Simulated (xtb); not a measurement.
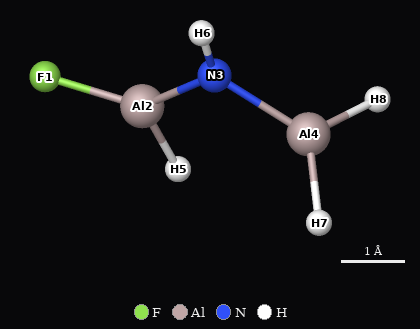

Fig. 1: The input geometry (ball-and-stick view, seen at a tilt; atoms are numbered from 1 in the order of the input). Sticks mark near contacts.

**Al2NH4F: energy and gradient calculation**

The run: energy and gradient calculation of Al2NH4F. Method and program: GFN1-xTB (xtb 6.7.1).

The geometry was optimised with GFN2-xTB.

The input (struc.tmol)
```
$coord
     -5.296773825950     -0.395257005953      2.081949066023  f
     -2.286270034069     -0.450353860842      1.312405344922  al
     -0.720817132977      0.879597591147     -1.387253617266  n
      2.586819635834      0.176585457716     -0.976466842021  al
     -0.511906020174     -1.823362722581      3.128643800013  h
     -1.616664479070      1.821835823872     -2.803317999028  h
      4.290923632417      1.977224223648      0.562503437161  h
      3.728732000067     -2.294172868723     -2.023911797283  h
$end
```

File .CHRG
```
0
```

File .UHF
```
0
```

Launched with:
```bash
xtb --json --gfn 1 --grad -- struc.tmol > xtb.out
```

Log
```
* xtb version 6.7.1
   ID    Z sym.   atoms
    1    9 f      1
    2   13 al     2, 4
    3    7 n      3
    4    1 h      5-8

           -------------------------------------------------
          |                Calculation Setup                |
           -------------------------------------------------

          program call               : xtb --json --gfn 1 --grad -- struc.tmol
          coordinate file            : struc.tmol
          omp threads                :                     1

           -------------------------------------------------
          |                 G F N 1 - x T B                 |
           -------------------------------------------------

      * Hamiltonian:
        H0-scaling (s, p, d)           1.850000    2.250000    2.000000
        zeta-weighting                 0.000000
      * Dispersion:
        s8                             2.400000
        a1                             0.630000
        a2                             5.000000
        s9                             0.000000
      * Repulsion:
        kExp                           1.500000
        rExp                           1.000000
      * Coulomb:
        alpha                          2.000000
        third order                    atomic
        anisotropic                    false
      * Halogen bond correction:
        rad-scale                      1.300000
        damping                        0.440000

          ...................................................
          :                      SETUP                      :
          :.................................................:
          :  # basis functions                  36          :
          :  # atomic orbitals                  34          :
          :  # shells                           18          :
          :  # electrons                        22          :
          :  # halogen bonds                     0          :
          :  max. iterations                   250          :
          :  Hamiltonian                  GFN1-xTB          :
          :  restarted?                      false          :
          :  GBSA solvation                  false          :
          :  PC potential                    false          :
          :  electronic temp.          300.0000000     K    :
          :  accuracy                    1.0000000          :
          :  -> integral cutoff          0.2500000E+02      :
          :  -> integral neglect         0.1000000E-07      :
          :  -> SCF convergence          0.1000000E-05 Eh   :
          :  -> wf. convergence          0.2000000E-04 e    :
          :  Broyden damping             0.4000000          :
          :  net charge                          0          :
          :  unpaired electrons                  0          :
          ...................................................

 iter      E             dE          RMSdq      gap      omega  full diag
   1    -13.1683742 -0.131684E+02  0.590E+00    4.03       0.0  T
   2    -13.1885948 -0.202206E-01  0.338E+00    4.12       1.0  T
   3    -13.1880996  0.495106E-03  0.640E-01    3.88       1.0  T
   4    -13.1897805 -0.168083E-02  0.286E-01    4.06       1.0  T
   5    -13.1899745 -0.194066E-03  0.213E-02    4.00       1.7  T
   6    -13.1899806 -0.606104E-05  0.668E-03    4.02       5.3  T
   7    -13.1899808 -0.224837E-06  0.116E-03    4.02      30.5  T
   8    -13.1899808 -0.806682E-08  0.446E-04    4.02      79.2  T
   9    -13.1899808 -0.920146E-09  0.119E-04    4.02     298.2  T
  10    -13.1899808 -0.583942E-10  0.208E-05    4.02    1697.9  T

   *** convergence criteria satisfied after 10 iterations ***

         #    Occupation            Energy/Eh            Energy/eV
      -------------------------------------------------------------
         1        2.0000           -0.8000352             -21.7701
       ...           ...                  ...                  ...
         5        2.0000           -0.5057264             -13.7615
         6        2.0000           -0.5044128             -13.7258
         7        2.0000           -0.4950129             -13.4700
         8        2.0000           -0.4601752             -12.5220
         9        2.0000           -0.4588177             -12.4851
        10        2.0000           -0.4248846             -11.5617
        11        2.0000           -0.3900550             -10.6139 (HOMO)
        12                         -0.2424633              -6.5978 (LUMO)
        13                         -0.1929114              -5.2494
        14                         -0.1515223              -4.1231
        15                         -0.1461518              -3.9770
        16                         -0.1120810              -3.0499
       ...                                ...                  ...
        34                          1.2781113              34.7792
      -------------------------------------------------------------
                  HL-Gap            0.1475916 Eh            4.0162 eV
             Fermi-level           -0.3162592 Eh           -8.6058 eV

 SCC (total)                   0 d,  0 h,  0 min,  0.006 sec
 SCC setup                      ...        0 min,  0.000 sec (  1.143%)
 Dispersion                     ...        0 min,  0.000 sec (  0.576%)
 classical contributions        ...        0 min,  0.000 sec (  0.352%)
 integral evaluation            ...        0 min,  0.001 sec ( 24.758%)
 iterations                     ...        0 min,  0.002 sec ( 27.731%)
 molecular gradient             ...        0 min,  0.002 sec ( 43.887%)
 printout                       ...        0 min,  0.000 sec (  1.449%)

         :::::::::::::::::::::::::::::::::::::::::::::::::::::
         ::                     SUMMARY                     ::
         :::::::::::::::::::::::::::::::::::::::::::::::::::::
         :: total energy             -13.131453543641 Eh    ::
         :: gradient norm              0.018625578339 Eh/a0 ::
         :: HOMO-LUMO gap              4.016172281715 eV    ::
         ::.................................................::
         :: SCC energy               -13.189980840807 Eh    ::
         :: -> electrostatic           0.057669740876 Eh    ::
         :: repulsion energy           0.060567682382 Eh    ::
         :: dispersion energy         -0.002040385217 Eh    ::
         :: halogen bond corr.         0.000000000000 Eh    ::
         :: add. restraining           0.000000000000 Eh    ::
         :: total charge              -0.000000000000 e     ::
         :::::::::::::::::::::::::::::::::::::::::::::::::::::

           -------------------------------------------------
          |                Property Printout                |
           -------------------------------------------------

    * Orbital Energies and Occupations

         #    Occupation            Energy/Eh            Energy/eV
      -------------------------------------------------------------
         1        2.0000           -0.8000352             -21.7701
         2        2.0000           -0.7114143             -19.3586
         3        2.0000           -0.5395580             -14.6821
         4        2.0000           -0.5342778             -14.5384
         5        2.0000           -0.5057264             -13.7615
         6        2.0000           -0.5044128             -13.7258
         7        2.0000           -0.4950129             -13.4700
         8        2.0000           -0.4601752             -12.5220
         9        2.0000           -0.4588177             -12.4851
        10        2.0000           -0.4248846             -11.5617
        11        2.0000           -0.3900550             -10.6139 (HOMO)
        12                         -0.2424633              -6.5978 (LUMO)
        13                         -0.1929114              -5.2494
        14                         -0.1515223              -4.1231
        15                         -0.1461518              -3.9770
        16                         -0.1120810              -3.0499
        17                         -0.0750077              -2.0411
        18                         -0.0693803              -1.8879
        19                         -0.0615651              -1.6753
        20                         -0.0515784              -1.4035
        21                         -0.0404406              -1.1004
        22                          0.0168505               0.4585
       ...                                ...                  ...
        34                          1.2781113              34.7792
      -------------------------------------------------------------
                  HL-Gap            0.1475916 Eh            4.0162 eV
             Fermi-level           -0.3162592 Eh           -8.6058 eV

  Mulliken/CM5 charges         n(s)   n(p)   n(d)
     1f    -0.34984 -0.33456   1.774  5.576  0.000
     2al    0.58331  0.52549   1.035  1.027  0.355
     3n    -0.57230 -0.85930   1.479  4.093  0.000
     4al    0.45908  0.33705   1.180  1.089  0.272
     5h    -0.08718  0.00337   1.087  0.000  0.000
     6h     0.21634  0.41047   0.784  0.000  0.000
     7h    -0.12503 -0.04165   1.125  0.000  0.000
     8h    -0.12437 -0.04088   1.124  0.000  0.000

Wiberg/Mayer (AO) data.
largest (>0.10) Wiberg bond orders for each atom

 ---------------------------------------------------------------------------
     #   Z sym  total        # sym  WBO       # sym  WBO       # sym  WBO
 ---------------------------------------------------------------------------
     1   9 f    1.151 --     2 al   1.059
     2  13 al   3.257 --     3 n    1.089     1 f    1.059     5 h    0.811
                             4 al   0.237
     3   7 n    3.206 --     2 al   1.089     4 al   1.004     6 h    0.891
     4  13 al   3.028 --     3 n    1.004     8 h    0.849     7 h    0.848
                             2 al   0.237
     5   1 h    0.993 --     2 al   0.811
     6   1 h    0.950 --     3 n    0.891
     7   1 h    0.986 --     4 al   0.848
     8   1 h    0.985 --     4 al   0.849
 ---------------------------------------------------------------------------

Topologies differ in total number of bonds
Writing topology from bond orders to xtbtopo.mol

 dipole moment from electron density (au)
     X       Y       Z
   0.4113   0.2866  -0.6377  total (Debye):    2.062

           -------------------------------------------------
          | TOTAL ENERGY              -13.131453543641 Eh   |
          | GRADIENT NORM               0.018625578339 Eh/α |
          | HOMO-LUMO GAP               4.016172281715 eV   |
           -------------------------------------------------

------------------------------------------------------------------------
------------------------------------------------------------------------
 total:
 *  cpu-time:     0 d,  0 h,  0 min,  0.010 sec
 * ratio c/w:     1.000 speedup
 SCF:
 *  cpu-time:     0 d,  0 h,  0 min,  0.006 sec
 * ratio c/w:     1.000 speedup
```

Standard error
```
normal termination of xtb
```

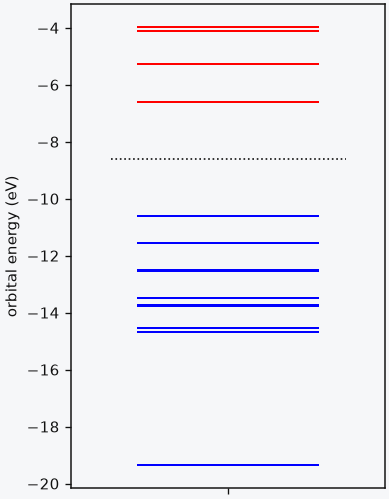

Fig. 2: Orbital energies near the frontier; the dotted line parts filled from empty levels, and levels within 0.02 eV of each other stand side by side. Highest filled −10.61 eV, lowest empty −6.60 eV, 4.01 eV apart.

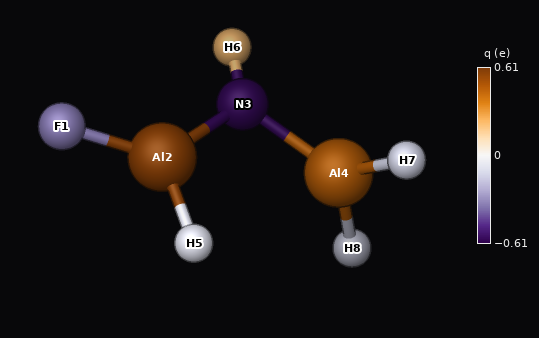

Fig. 3: Mulliken charges, as the colour of each atom (ball-and-stick view, seen at an oblique angle; atoms are numbered from 1 in the order of the input). By element: F −0.35, Al +0.46 to +0.58, N −0.57 and H −0.13 to +0.22 e.

Summary

- outcome: converged
- electrons treated: 22
- total energy: −13.131454 hartree
- dispersion energy: −0.002040 hartree
- basis functions: 36
- largest force: 0.636 eV/Å
- HOMO: −10.61 eV
- LUMO: −6.60 eV
- dipole moment: 2.06 D
- hardware: 1 thread of Intel Xeon (Granite Rapids), 176 GiB of memory available, shared host
- peak memory: 0.071 GiB
